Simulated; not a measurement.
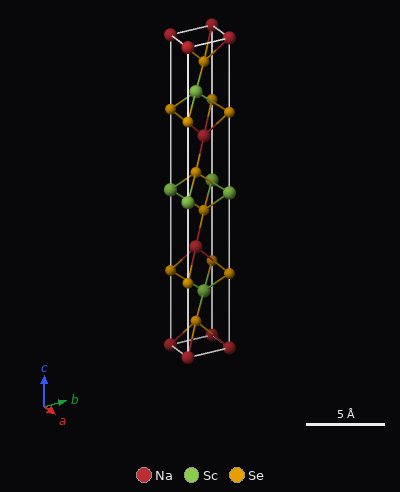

**Figure 1.** The structure as given in the input (ball-and-stick view of the cell 3 times as large as that of the calculation, set on its symmetry axes, seen slightly off an axis). An atom can appear more than once, as a periodic image.

# Wannier-function calculation, with input and output: NaScSe₂

NaScSe₂ (R-3m, 4 atoms in the cell), computed with maximally localised Wannier functions of PBE bands, plane waves, PAW, no spin polarisation.

The structure was built on a prototype by a generator; it need not be a known phase. The geometry comes from this level: r2SCAN. It belongs to a series of runs on one base structure; here: anion p.

### Input
```yaml
crystal:
  lattice:
    - [1.9633333142, 1.1335310174, 6.8793179346]
    - [-1.9633333142, 1.1335310174, 6.8793179346]
    - [0.0, -2.2670620349, 6.8793179346]
  atoms:
    - { symbol: Na, position: [1.0, 0.0, 0.0] }
    - { symbol: Sc, position: [0.5, 0.5, 0.5] }
    - { symbol: Se, position: [0.2398782091, 0.2398782091, 0.2398782091] }
    - { symbol: Se, position: [0.7601217909, 0.7601217909, 0.7601217909] }
kpoints:
  mp_grid: { grid: [6, 6, 6] }
  band_path:
    path:
      - [[0.0, 0.0, 0.0], [0.5, 0.5, 0.5], [0.815233074082, 0.184766925918, 0.5]]
      - [[0.5, -0.184766925918, 0.184766925918], [0.5, 1.545814118902e-16, -8.763959203346e-18], [0.0, 0.0, 0.0], [0.342383462959, -0.342383462959, -1.960084737464e-18]]
      - [[0.657616537041, 2.735554817457e-17, 0.342383462959], [0.5, -4.276019920228e-17, 0.5], [0.0, 0.0, 0.0]]
    npoints: 10
hamiltonian:
  xc: pbe
scf:
  occupations: { method: fixed }
  n_extra_bands: 6
output:
  forces: false
  stress: false
  eigenvalues: true
  wannier:
    kmesh: [6, 6, 6]
    projections: [{ species: Se, l: p, shell: 4 }]
    minimise: true
    write_hr: true
    conv_tol: 1.0e-08
    max_iter: 3000
  write_density: true
  write_potential: true
  elf: true
  volumetric_format: npy
```

### File wannier.win
```
! dft wannier90 interface
! projections by site (counted from 0) and shell: 2 4P, 3 4P
! states of the run's bands (counted from 1): 21-26
! their least projectability: 0.7826
num_bands = 6
num_wann  = 6
num_iter  = 2000
conv_tol = 1e-8
conv_window = 5
guiding_centres = true
write_hr = true

begin unit_cell_cart
Ang
       1.9633333141748883       1.1335310174311648        6.879317934602747
      -1.9633333141748883       1.1335310174311648        6.879317934602747
                      0.0        -2.26706203491233        6.879317934594508
end unit_cell_cart

begin atoms_frac
Na                       1.0                      0.0                      0.0
Sc                       0.5                      0.5                      0.5
Se              0.2398782091             0.2398782091             0.2398782091
Se              0.7601217909             0.7601217909             0.7601217909
end atoms_frac

mp_grid = 6 6 6
```

Machine: 4 threads of Arm Neoverse V2, 24 GiB of memory available, shared host.

Launch command:
```bash
dft run input.yaml --threads 4 --pin off --max-ram 3686MiB --backend cpu --events-out ev --progress --plain --runs-dir out
```

### What the program printed
```
basis.fft_grid_basis auto: the FFT boxes are laid along the combinations [[1, -1, 0], [0, 1, 0], [0, -1, 1]] of the cell's own vectors, 3.927, 7.243 and 3.927 Å long. The dense box has 27×50×27 points. Along the cell's own vectors, as sized, it would have 50×50×50, 3.43 times as many. Of the 12 symmetry operations that the crystal satisfies within crystal.symmetry.tolerance (time reversal apart; of a slab, those that keep its plane) the dense box along the cell's own vectors carries 12, and the one as laid loses 8 of those. basis.fft_grid_basis: typed keeps the cell's own vectors: state it where this run's energies or levels are differenced outside the engine with another run's, or held beside a run that keeps those vectors. Those combinations have planes normal to reciprocal vector 3, as the cell's own vectors have. Each planar average written beside output.write_density, output.write_potential has a row for each plane of the box: 27. The volumetric files lie along those combinations, not along the cell's own vectors: a cube or XSF file states them, and fields.json those of NumPy files.
scf.n_extra_bands = 6 over 26 filled bands (N_el = 52.0): the run solves 32 bands
Engine: dft, aarch64-unknown-linux-gnu
Pseudopotentials: kind: paw
Pseudopotential: Na, paw, valence charge 9, recommended cutoff 420 eV (normal), Na.paw
Pseudopotential: Sc, paw, valence charge 11, recommended cutoff 420 eV (normal), Sc.paw
Pseudopotential: Se, paw, valence charge 16, recommended cutoff 420 eV (normal), Se.paw
Functional definition: PBE
  parameter kappa = 0.804
  parameter beta = 0.06672455060314922
  exchange = pbe_x(kappa = kappa, mu = beta*pi^2/3)
  correlation = pbe_c(beta = beta)
Crystal: 4 atoms, lattice volume = 91.859 Å³
Basis set: ecut = 420 eV, 1793 PW (Γ), FFT grids on a1−a2, a2, −a2+a3
Bands: 32, of which v1, the nominal top of the filled ones, is band 26 counted from 1 (25 counted from 0)
Symmetry: 12 space group operations
Space group: R-3m (ITA 166), of the structure as read, at distance tolerance 4.5e-5 Å
k-points: 32 of 216
Non-local potential: Na, projectors of the file, l = 0: 3, l = 1: 2, l = 2: 1
Non-local potential: Sc, projectors of the file, l = 0: 3, l = 1: 2, l = 2: 3, l = 3: 1
Non-local potential: Se, projectors of the file, l = 0: 2, l = 1: 2, l = 2: 3, l = 3: 1
PAW form: soft (Blöchl's): semilocal exchange-correlation on the pseudo side does not see the compensation charge
PAW one-centre angular grid: Na, 110 points (default); XC on 64 Gauss nodes
PAW one-centre angular grid: Sc, 590 points (default); XC on 64 Gauss nodes
PAW one-centre angular grid: Se, 590 points (default); XC on 64 Gauss nodes
Initial density: superposition of atomic densities (neutral atoms: chi_scale 0, normalization atom), corrected by the library's trained network
Initial wavefunctions: pseudopotential atomic-orbital guess
Functional: x = pbe(κ = 0.804, μ = 0.2195149727645171), c = pbe(β = 0.06672455060314922)
SCF iter   1: F=—  HF=-14566.737480 eV  |F-HF|=—  |Δ(HF+E_count)|=         —  Δρ=5.94e-4  dr2=2.50e-4  ethr=1.77e-3  ⟨swp⟩=4.0  Hψ=3518  notcnv=0  defer=65
preconditioner: auto → Resta (q_TF=auto, 2.481 Å⁻¹)  ε∞=4.9  [insulator: Δε(μ)=1.271 eV  Ē_g=7.875 eV  n_scr=28 (ndim 8)  ℏωp=15.5 eV  f_vac=0.048  ε∞_Penn≈4.9]
SCF iter   2: F=—  HF=-14566.737233 eV  |F-HF|=—  |Δ(HF+E_count)|=   2.47e-4  Δρ=3.25e-4  dr2=7.51e-5  ethr=4.80e-7  ⟨swp⟩=2.0  Hψ=2172  notcnv=0  defer=122
SCF iter   3: F=—  HF=-14566.737326 eV  |F-HF|=—  |Δ(HF+E_count)|=   9.39e-5  Δρ=1.26e-4  dr2=1.08e-5  ethr=1.44e-7  ⟨swp⟩=2.0  Hψ=1757  notcnv=0  defer=60
SCF iter   4: F=—  HF=-14566.737331 eV  |F-HF|=—  |Δ(HF+E_count)|=   4.88e-6  Δρ=4.91e-5  dr2=2.00e-6  ethr=2.08e-8  ⟨swp⟩=2.0  Hψ=1757  notcnv=0  defer=70
SCF iter   5: F=—  HF=-14566.737332 eV  |F-HF|=—  |Δ(HF+E_count)|=   1.08e-6  Δρ=1.88e-5  dr2=4.21e-7  ethr=3.85e-9  ⟨swp⟩=2.0  Hψ=1757  notcnv=0  defer=85
SCF iter   6: F=-14566.737332 eV  HF=-14566.737332 eV  |F-HF|=2.29e-8  |Δ(HF+E_count)|=   1.27e-7  Δρ=6.10e-6  dr2=4.62e-8  ethr=1.92e-10  ⟨swp⟩=8.0  Hψ=3512  notcnv=0
SCF 1 converged in 6 iterations: F = -14566.737332 eV  dr2 = 4.62e-8
  greatest PAW one-centre occupation: 1.000 electrons in one spin orbital (limit 2), on the Se atom at site 3 (counted from 0), in its partial waves of l = 2
```

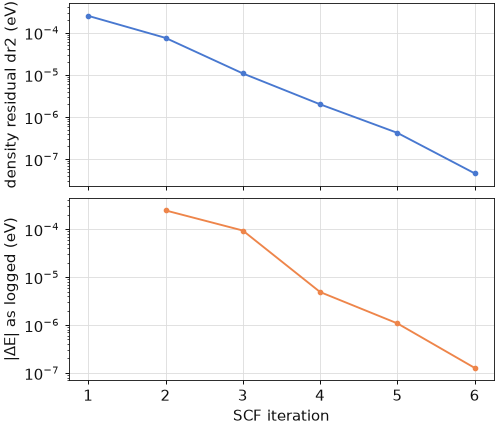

**Figure 2.** Convergence of the self-consistent field: density residual dr2 and size of the energy change against the SCF iteration. The residual falls at every step.

```
NSCF: frozen V_eff on 73 k-points
NSCF: frozen V_eff on 35 k-points
the Wannier pass solved 35 of the 216 points of its mesh, and has the states at the others by symmetry: states obtained by the crystal's operations at points that were solved too leave a residual of 2.82e-13 eV (read by the count's bands and the next), within 8.33e-6 eV
SCF converged after 6 iterations
Free energy (F): -14566.737332 eV
Harris-Foulkes:  -14566.737332 eV  (|F-HF|=2.29e-8)
Internal energy: -14566.737332 eV  (E = F + TS)
E sigma→0 (E₀):  -14566.737332 eV
Fermi energy:    7.222155 eV
--- Per-component energies (eV) ---
  E_band       = -1134.126676
  E_kinetic    = 622.231783
  E_local      = -7058.507070  (includes V_loc(G=0)·N_el)
  E_nonlocal   = -997.749583
  E_hartree    = 3197.028579
  E_xc         = -355.027645
  E_vxc        = -379.966905  (∫ρ·V_xc dr)
  E_paw        = -5039.106120  (= ΣΔE_a)
  E_vpaw       = 285.806130  (= ΣTr[D̂ρ^β])
  E_aug_tail   = -0.001231  (compensation charges beyond the density's cutoff)
  E_ewald      = -4935.606045
  E_smearing   = -0.000000  (= −TS)
  E_closure    = 0.000000  (closes the sum)
  Σ components = -14566.737332   (vs F -14566.737332, Δ=0.00e0)
--- Band table (eV; the first three rows and the last of 32) ---
  k-point 0: bands = ["-44.0463", "-42.3301", "-39.1501", "-39.1501", "-39.1500", "-39.1500", "-39.1442", "-39.1442", "-39.1441", "-39.1440", "-39.1439", "-39.1439", "-20.9454", "-20.9029", "-20.9029", "-15.9647", "-15.9638", "-15.9638", "-5.3662", "-4.5031", "3.1953", "5.4910", "5.4910", "6.8176", "7.2222", "7.2222", "9.1526", "9.1526", "9.3860", "10.6873", "11.1639", "11.1639"]
  k-point 1: bands = ["-44.0461", "-42.3293", "-39.1501", "-39.1500", "-39.1499", "-39.1498", "-39.1442", "-39.1442", "-39.1441", "-39.1439", "-39.1439", "-39.1439", "-20.9419", "-20.9182", "-20.9062", "-15.9688", "-15.9649", "-15.9634", "-5.1813", "-4.4690", "3.4983", "4.9172", "5.5210", "5.8656", "6.7718", "6.8450", "9.1082", "9.5719", "9.6134", "10.5337", "11.0248", "11.9327"]
  k-point 2: bands = ["-44.0458", "-42.3277", "-39.1501", "-39.1500", "-39.1498", "-39.1494", "-39.1443", "-39.1441", "-39.1440", "-39.1439", "-39.1438", "-39.1437", "-20.9488", "-20.9346", "-20.9129", "-15.9786", "-15.9672", "-15.9610", "-4.7631", "-4.4041", "3.9075", "4.3285", "4.4792", "5.5387", "6.1257", "6.2259", "8.8704", "9.9183", "10.0790", "10.6912", "11.0628", "12.8789"]
  k-point 31: bands = ["-44.0463", "-42.3301", "-39.1501", "-39.1501", "-39.1500", "-39.1500", "-39.1442", "-39.1442", "-39.1440", "-39.1440", "-39.1439", "-39.1439", "-20.9454", "-20.9029", "-20.9029", "-15.9648", "-15.9638", "-15.9638", "-5.2450", "-4.6687", "4.0490", "5.2185", "5.5326", "5.5326", "7.1202", "7.1202", "9.1617", "9.1617", "9.5293", "11.2652", "11.2652", "12.2119"]
Wannier search: line search 1 of at most 3000: gauge-dependent spread (as the search counts it) 0.2975634 Å², largest recent change 1.3e-2 Å² and fall left 2.7e-5 Å² against conv_tol 1.0e-8 Å², 0 stops escaped
```

### File rho_z.tsv
```
# z_ang	rho[e/angstrom^3]
# format = dft-planar-average/11
# lattice	1.963333314	1.133531017	6.879317935
# lattice	-1.963333314	1.133531017	6.879317935
# lattice	0.000000000	-2.267062035	6.879317935
# sites	4
# site	11	1.963333314	1.133531017	6.879317935
# site	21	0.000000000	-0.000000000	10.318976902
# site	34	0.000000000	-0.000000000	4.950595398
# site	34	0.000000000	-0.000000000	15.687358406
0.000000	5.925688e-1
0.268268	5.661239e-1
0.536537	5.078967e-1
0.804805	4.737361e-1
1.073073	5.213064e-1
1.341342	6.499799e-1
1.609610	7.688159e-1
1.877878	7.740153e-1
2.146146	6.666721e-1
2.414415	5.400412e-1
2.682683	4.684515e-1
2.950951	4.557678e-1
3.219220	4.697122e-1
3.487488	4.833023e-1
3.755756	4.833023e-1
4.024025	4.697122e-1
4.292293	4.557678e-1
4.560561	4.684515e-1
4.828829	5.400412e-1
5.097098	6.666721e-1
5.365366	7.740153e-1
5.633634	7.688159e-1
5.901903	6.499799e-1
6.170171	5.213064e-1
6.438439	4.737361e-1
6.706708	5.078967e-1
6.974976	5.661239e-1
```

### File v_z.tsv
```
# z_ang	v_es[eV]	v_tot[eV]
# format = dft-planar-average/11
# xc	pbe
# density_cutoff_ev	1680
# datasets	Na=:simpson_from_first_knot:soft	Sc=:simpson_from_first_knot:soft	Se=:simpson_from_first_knot:soft
# lattice	1.963333314	1.133531017	6.879317935
# lattice	-1.963333314	1.133531017	6.879317935
# lattice	0.000000000	-2.267062035	6.879317935
# sites	4
# site	11	1.963333314	1.133531017	6.879317935
# site	21	0.000000000	-0.000000000	10.318976902
# site	34	0.000000000	-0.000000000	4.950595398
# site	34	0.000000000	-0.000000000	15.687358406
0.000000	4.590507e0	-4.671728e0
0.268268	4.731050e0	-4.501715e0
0.536537	5.090613e0	-4.074274e0
0.804805	5.556271e0	-3.522415e0
1.073073	5.982743e0	-2.973013e0
1.341342	6.197037e0	-2.623366e0
1.609610	6.137250e0	-2.614364e0
1.877878	5.871364e0	-2.909030e0
2.146146	5.455585e0	-3.426287e0
2.414415	4.909799e0	-4.120913e0
2.682683	4.299687e0	-4.920030e0
2.950951	3.754437e0	-5.644957e0
3.219220	3.414229e0	-6.109492e0
3.487488	3.287882e0	-6.312212e0
3.755756	3.287882e0	-6.312212e0
4.024025	3.414229e0	-6.109492e0
4.292293	3.754437e0	-5.644957e0
4.560561	4.299687e0	-4.920030e0
4.828829	4.909799e0	-4.120913e0
5.097098	5.455585e0	-3.426287e0
5.365366	5.871364e0	-2.909030e0
5.633634	6.137250e0	-2.614364e0
5.901903	6.197037e0	-2.623366e0
6.170171	5.982743e0	-2.973013e0
6.438439	5.556271e0	-3.522415e0
6.706708	5.090613e0	-4.074274e0
6.974976	4.731050e0	-4.501715e0
```

### File wannier.spreads.toml
```
omega_i_ang2 = 14.919026599054561
omega_d_ang2 = 0.02483752335206074
omega_od_ang2 = 0.27092247633250627
omega_total_ang2 = 15.214786598739128
least_projectability = 0.7826284526666933
b_vectors_match_mmn = true
n_iter = 26
converged = true
rejected_fitted_steps = 0

[[wannier]]
r = [-0.02596992400068106, 0.06636286227075237, 4.78583355423132]
spread = 2.5236689600916513

[[wannier]]
r = [-0.02597255848523302, -0.06636075801301428, 15.852120377657336]
spread = 2.5236689892955724

[[wannier]]
r = [0.04536736759581159, 0.05536210887114795, 15.852076401306343]
spread = 2.523899470713019

[[wannier]]
r = [0.045363977338528594, -0.05536334963531396, 4.785877192088693]
spread = 2.5238996877558932

[[wannier]]
r = [-0.017534408001521114, 0.009952873702311685, 15.771107181716383]
spread = 2.5598247380749797

[[wannier]]
r = [-0.017533752113452733, -0.009953569807733553, 4.8668467099618535]
spread = 2.559824752808204

[[curvature_check]]
after_line_search = 10
omega_tilde_before_ang2 = 0.2965375771964826
krylov_steps = 32
lowest_ritz_value_ang2 = -0.008417825319695435
residual_ang2 = 1.4214760464435702e-19
settled = true
first_negative_step = 4
curvature_along_ang2 = -0.008386151945555776
angle_rad = 0.26858951686022536
omega_tilde_after_ang2 = 0.2960572604770605
outcome = "escaped"

[[curvature_check]]
after_line_search = 26
omega_tilde_before_ang2 = 0.295759999684567
krylov_steps = 23
lowest_ritz_value_ang2 = 0.011434853604727204
residual_ang2 = 4.613711708823914e-11
settled = true
outcome = "no-negative-curvature"
```

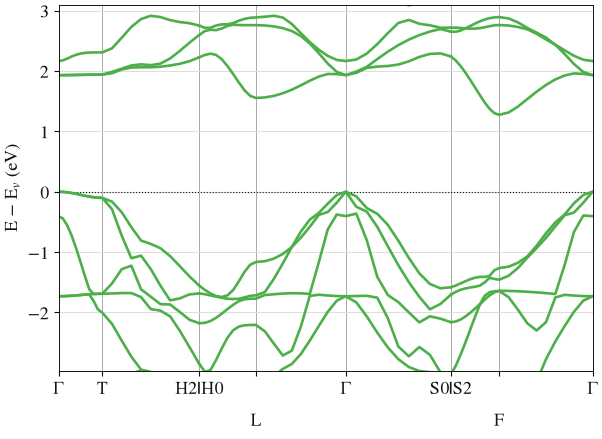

**Figure 3.** Band structure along Γ–T–H2|H0–L–Γ–S0|S2–F–Γ, with energies from the valence-band top. There is a gap of 1.27 eV on this path, indirect, from Γ to F.

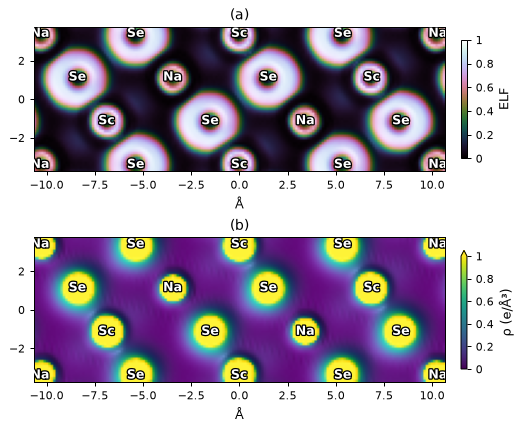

**Figure 4.** (a) electron localisation function; (b) valence charge density (pseudo) on the (110) plane of the conventional cell. Sc–Se (2.72 Å): the density is about 0.31 e/Å³ at the midpoint; the ELF is about 0.55 at the midpoint. Na–Se (2.98 Å): ρ is about 0.13 e/Å³ halfway, with its minimum of 0.07 e/Å³ about 1.2 Å from Na; the ELF is about 0.50 at the midpoint, as expected for ionic bonding with no shared pair. Away from the nuclei the density in this plane falls to 0.02 e/Å³ at its lowest. The strong features right at Na and Sc lie inside the PAW spheres (semicore, d or f shells) and say nothing about bonding. The fields are those of the smooth PAW valence density.

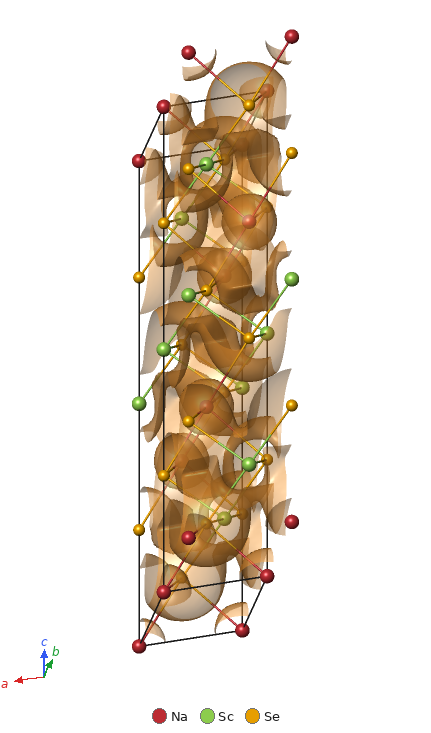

**Figure 5.** Isosurface of the valence electron density at 0.1 e/Å³ (orange), seen at an oblique angle. Sticks mark near contacts. The outline is the cell set on symmetry axes. At this value the density is joined into sheets; it holds about 95 % of the electrons treated as valence (semicore included). It is pinched off along the Na–Se (2.98 Å) contacts. On the grid the lowest density along these lines, outside the cores, is 0.28 e/Å³ (Sc–Se, 2.72 Å) and 0.07 e/Å³ (Na–Se, 2.98 Å).

### Key numbers

| quantity | value |
| --- | --- |
| outcome | converged |
| space group (tolerance 0.01 Å) | R-3m (166) |
| electrons treated | 52 |
| free energy | −14566.7373 eV |
| total spread of the Wannier functions | 15.215 Å² |
| Fermi energy | 7.222 eV |
| gap on the k-point mesh | 1.27 eV |
| wall time | 4 s (CPU time 15 s) |
| peak memory | 0.53 GiB |
